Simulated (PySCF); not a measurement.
```xyz
11

C    -2.0124    0.3571    0.5306
C    -0.5835    0.1753    0.1399
O    -0.0767    0.6054   -0.8782
S     0.4239   -0.7204    1.2302
Si    2.0954   -0.4035   -0.1685
H    -2.0625    0.8717    1.4883
H    -2.5401    0.9300   -0.2281
H    -2.4800   -0.6178    0.6547
H     3.1495   -1.1089    0.5595
H     2.3458    1.0247   -0.1844
H     1.7461   -1.1109   -1.3851
```

Geometry: GFN2-xTB.

The calculation used PBE0/pcSseg-1, SCF density, gas phase, non-relativistic in PySCF 2.14.0.

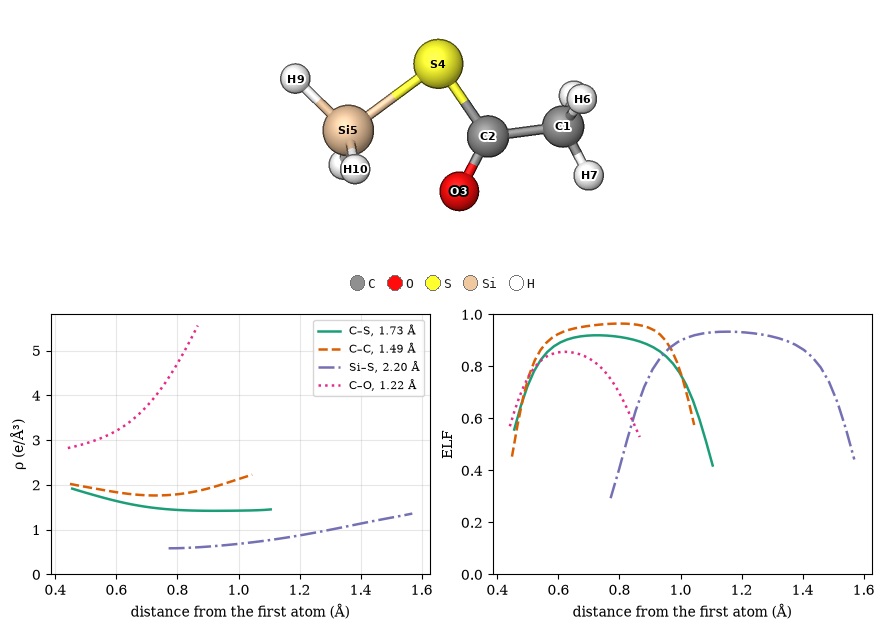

C₂H₆OSSi (SMILES CC(=O)S[SiH3]). Electron density and ELF along straight lines between neighbouring atoms. The curves leave out the atomic cores. The structure is drawn too.

Question: What kind of bonding do the profiles show?

Answer: C–S (1.73 Å): ρ is about 1.4 e/Å³ halfway; the ELF peaks at about 0.90 between the atoms: a covalent bond.
C–C (1.49 Å): the density is about 1.8 e/Å³ at the midpoint; the ELF peaks at about 0.95 between the atoms (a shared electron pair).
Si–S (2.20 Å): the density is about 0.77 e/Å³ at the midpoint; the ELF peaks at about 0.95 between the atoms: localised, covalent bonding.
C–O (1.22 Å): ρ is about 3.2 e/Å³ halfway; the ELF peaks at about 0.85 between the atoms; a short, multiple covalent bond.

The PBE0/pcSseg-1 NMR shielding run behind this (11 atoms in its input) took 11 s (wall time) on one thread of Intel Xeon 6975P-C, with a peak memory of 0.58 GiB. The host was shared with other jobs.
